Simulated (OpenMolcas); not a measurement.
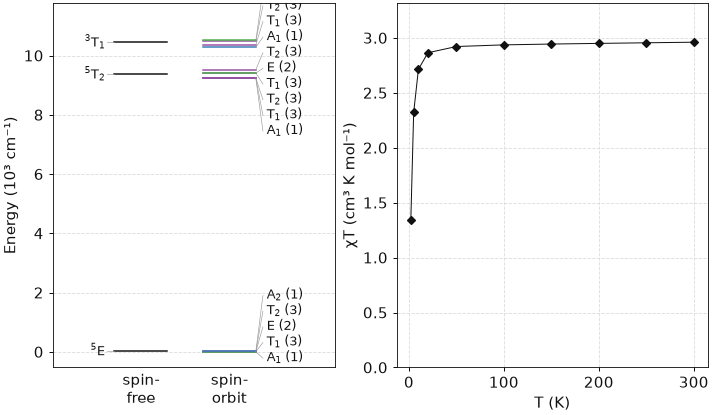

Levels of a 3d ion of charge +2 as a dopant in CsCaF₃, a cluster with its 6 nearest F⁻ at 2.110 Å (octahedron) embedded in model potentials and point charges; the geometry was set, not optimised. Labels give the representation in O, Td, D4 or D3 as the site allows (double group for half-integer spin) where it could be assigned and, in brackets, the degeneracy; spin-free states, where drawn, share the zero of the spin-orbit levels. The calculation used state-averaged SS-CASPT2, IPEA shift 0.25, imaginary shift 0.1 hartree, the open shell active, basis ANO-RCC-VTZP on the metal and ANO-RCC-VDZP on the ligands, DKH2 scalar Hamiltonian, spin-orbit coupling by RASSI with atomic mean-field integrals (OpenMolcas). Powder susceptibility by Van Vleck's formula.

### Which ion is the dopant?

Cr²⁺ (3d⁴). The ground level is A₁, non-degenerate, 100 % from states of spin multiplicity 5. The next level lies at 5.8 cm⁻¹ (T₁). The lowest spin-free state is ⁵E, from the free-ion D term; of the same spin there follows at 9,340 cm⁻¹ (⁵T₂) above it. χT is 1.34 cm³ K mol⁻¹ at 2 K and 2.96 at 300 K, an effective moment of 4.87 μB.

Known limits: orbital doublet at a regular site, Jahn-Teller distortion not allowed for; small active space favours high spin, ground spin may be wrong; the geometry is set by hand, with no relaxation and no charge compensation.

Timing: the OpenMolcas run behind this (15 atoms in its input) took 8 min on one thread of Arm Neoverse V2. The command was `OMP_NUM_THREADS=1 MOLCAS_MEM=2457 MOLCAS_PROJECT=a pymolcas a.inp > a.log`. The host was shared, so the time is rough.
